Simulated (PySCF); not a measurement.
**doublet CH3BO+ at 6 levels**

Wanted: a comparison of 6 runs (UHF/3-21G, UB3LYP/6-31G*, UB2PLYP/def2-TZVP, UBHLYP/def2-TZVP, UCAM-B3LYP/def2-TZVP, USCS-MP2/def2-TZVP) of doublet CH3BO+. The job is set up through a Python script.

Program for the calculation: PySCF 2.14.0.

3 further runs of the same task are left out: 3 set aside as unsound or not needed.

### Step 1. The system as given

CH3BO+ has 6 atoms, charge +1, and is taken as a doublet. SMILES of the parent species: `[BH3-]C#[O+]`. The shape is that of a PBE0-D4/def2-TZVP optimisation. That shape belongs to the parent species and isn't relaxed for this state.

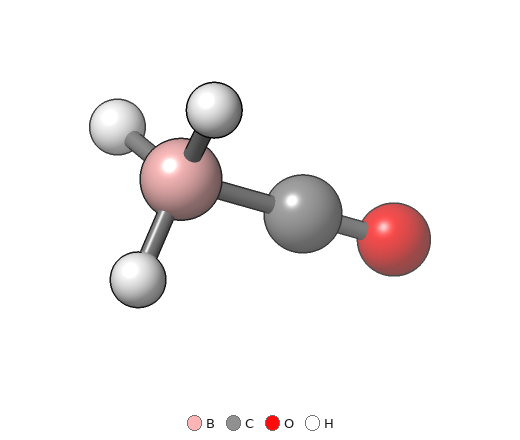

The structure, seen from a chosen angle (boron pink, carbon grey, oxygen red, hydrogen white).

### Step 2. The energy at UHF/3-21G (run 1)

calc.py

```python
from pyscf import gto, scf

molecule = gto.Mole()
molecule.atom = '''
B     -0.519977     0.793175    -0.377775
C      0.933865    -1.428028     0.678884
O      2.018832    -3.082408     1.467032
H     -2.715801     0.229999    -0.095091
H      0.131412     0.916744    -2.563980
H      0.151669     2.570481     0.890930
'''
molecule.verbose = 3
molecule.max_memory = 1860
molecule.basis = '3-21g'
molecule.charge = 1
molecule.unit = 'bohr'
molecule.spin = 1
molecule.build()

mf = scf.UHF(molecule)
mf.conv_tol = 1e-10
mf.kernel()
if not mf.converged:
    mf = mf.newton().run(mf.mo_coeff, mf.mo_occ)

e_final = mf.e_tot
print('Final energy', e_final)
```

Run with:

```console
OMP_NUM_THREADS=1 python calc.py
```

Standard output:

```text
converged SCF energy = -137.925891187911  <S^2> = 0.78815185  2S+1 = 2.0377947
Final energy -137.9258911879112
```

It took 0.74 s on 1 thread of Arm Neoverse V2, shared host; peak memory 0.098 GiB.

### Step 3. A single-point energy at UB3LYP/6-31G(d) (spherical functions) (run 2)

job.py

```python
from pyscf import gto, dft

mol = gto.M(
    atom='''
B     -0.519977     0.793175    -0.377775
C      0.933865    -1.428028     0.678884
O      2.018832    -3.082408     1.467032
H     -2.715801     0.229999    -0.095091
H      0.131412     0.916744    -2.563980
H      0.151669     2.570481     0.890930
''',
    verbose=3,
    unit='bohr',
    max_memory=1860,
    charge=1,
    basis='6-31g*',
    spin=1,
)

calc0 = dft.UKS(mol, xc='b3lyp')
calc0.grids.level = 5
calc0.conv_tol = 1e-10
calc0.kernel()
if not calc0.converged:
    calc0 = calc0.newton().run(calc0.mo_coeff, calc0.mo_occ)

e_tot = calc0.e_tot
print('E = %.10f Eh' % e_tot)
```

Run with:

```console
OMP_NUM_THREADS=1 python job.py
```

Standard output:

```text
converged SCF energy = -139.521596019388  <S^2> = 0.75805197  2S+1 = 2.0080358
E = -139.5215960194 Eh
```

Wall time 16 s (1 thread of Arm Neoverse V2, shared host); peak memory 0.29 GiB.

### Step 4. The energy at UB2PLYP/def2-TZVP (run 3)

job.py

```python
from pyscf import gto, dft, mp

mol = gto.Mole()
mol.atom = '''
B       -0.275160       0.419730      -0.199910
C        0.494180      -0.755680       0.359250
O        1.068320      -1.631140       0.776320
H       -1.437140       0.121710      -0.050320
H        0.069540       0.485120      -1.356800
H        0.080260       1.360240       0.471460
'''
mol.spin = 1
mol.max_memory = 1860
mol.verbose = 3
mol.charge = 1
mol.basis = 'def2-tzvp'
mol.build()

mf = dft.UKS(mol)
mf.xc = '0.53*HF + 0.47*B88, 0.73*LYP'
mf.grids.level = 5
mf.conv_tol = 1e-10
mf.kernel()
if not mf.converged:
    mf = mf.newton().run(mf.mo_coeff, mf.mo_occ)

pt = mp.MP2(mf, frozen=3).run()
energy = mf.e_tot + 0.27 * pt.e_corr
print('PT2 part  %.8f' % (0.27 * pt.e_corr))
print('E(%s) = %.9f' % ('B2PLYP', energy))
```

Run with:

```console
OMP_NUM_THREADS=1 python job.py
```

Standard output:

```text
WARN: HOMO -0.390284006119437 >= LUMO -0.390284006119435

converged SCF energy = -139.306063122601  <S^2> = 0.76625901  2S+1 = 2.0161935
E(UMP2) = -139.888488986747  E_corr = -0.58242586414617
E(SCS-UMP2) = -139.881922337031  E_corr = -0.575859214429786
PT2 part  -0.15725498
E(B2PLYP) = -139.463318106
```

Run time: 80 s. Hardware: 1 thread of Arm Neoverse V2, shared host; peak memory 0.59 GiB.

Runs 4 to 5 aren't shown in full; the table further down has their settings and results.

### Step 5. The energy at USCS-MP2/def2-TZVP (run 6)

input.xyz

```xyz
6
CH3BO
B     -0.275160     0.419730    -0.199910
C      0.494180    -0.755680     0.359250
O      1.068320    -1.631140     0.776320
H     -1.437140     0.121710    -0.050320
H      0.069540     0.485120    -1.356800
H      0.080260     1.360240     0.471460
```

run.py

```python
from pyscf import gto, scf, mp

mol = gto.M(
    atom='input.xyz',
    basis='def2-tzvp',
    max_memory=1860,
    charge=1,
    spin=1,
    verbose=4,
)

mf = scf.UHF(mol)
mf.conv_tol = 1e-10
mf.kernel()
if not mf.converged:
    mf = mf.newton().run(mf.mo_coeff, mf.mo_occ)

pt = mp.MP2(mf, frozen=3).run()
energy = mf.e_tot + 1.2 * pt.e_corr_os + pt.e_corr_ss / 3
print('E = %.10f Eh' % energy)
```

Run with:

```console
OMP_NUM_THREADS=1 python run.py
```

Standard output:

```text
PySCF version 2.14.0

[... 40 lines left out ...]
WARN: beta  nocc = 10  HOMO -0.387741406437023 >= LUMO -0.387715139852802
[... 130 lines left out ...]
converged SCF energy = -138.775883980576  <S^2> = 0.77698138  2S+1 = 2.0268018
[... 1 line left out ...]
******** <class 'pyscf.mp.ump2.UMP2'> ********
nocc = (np.int64(8), np.int64(7)), nmo = (108, 108)
frozen orbitals 3
E(UMP2) = -139.239527558899  E_corr = -0.463643578322612
E(SCS-UMP2) = -139.23548024932  E_corr = -0.459596268743228
E_corr(same-spin) = -0.1116646445122
E_corr(oppo-spin) = -0.351978933810412
E = -139.2354802493 Eh
```

It took 8.7 s on 1 thread of Arm Neoverse V2, shared host; peak memory 0.3 GiB.

### Step 6. All runs side by side

```csv
run,level,integration grid,frozen core orbitals,energy (Eh),HOMO energy (eV),LUMO energy (eV),⟨S²⟩,wall time
1,UHF/3-21G,–,–,-137.925891,-20.31,-10.46,0.788,0.74 s
2,UB3LYP/6-31G* (spherical functions),5,–,-139.521596,-16.87,-15.07,0.758,16 s
3,UB2PLYP/def2-TZVP,5,3,-139.463318,-18.21,-13.20,0.766,80 s
4,UBHLYP/def2-TZVP,5,–,-139.493723,-18.28,-13.65,0.765,77 s
5,UCAM-B3LYP/def2-TZVP,5,–,-139.505650,-18.46,-13.55,0.760,92 s
6,USCS-MP2/def2-TZVP,–,3,-139.235480,-20.27,-10.17,0.777,8.7 s
```

### Step 7. Summary of results

| quantity | value |
| --- | --- |
| run 6: total energy | -139.23548 Eh |
| run 6: HOMO energy (Hartree–Fock orbitals) (highest over α and β) | -20.27 eV |
| run 6: LUMO energy (Hartree–Fock orbitals) (lowest over α and β) | -10.17 eV |
| run 6: correlation energy (3 core orbitals frozen) | -459.6 mEh |
| run 6: ⟨S²⟩ of the reference determinant | 0.777 |

Totals of different functionals can't be ranked against each other. All runs together took 4.6 min, the longest 92 s.
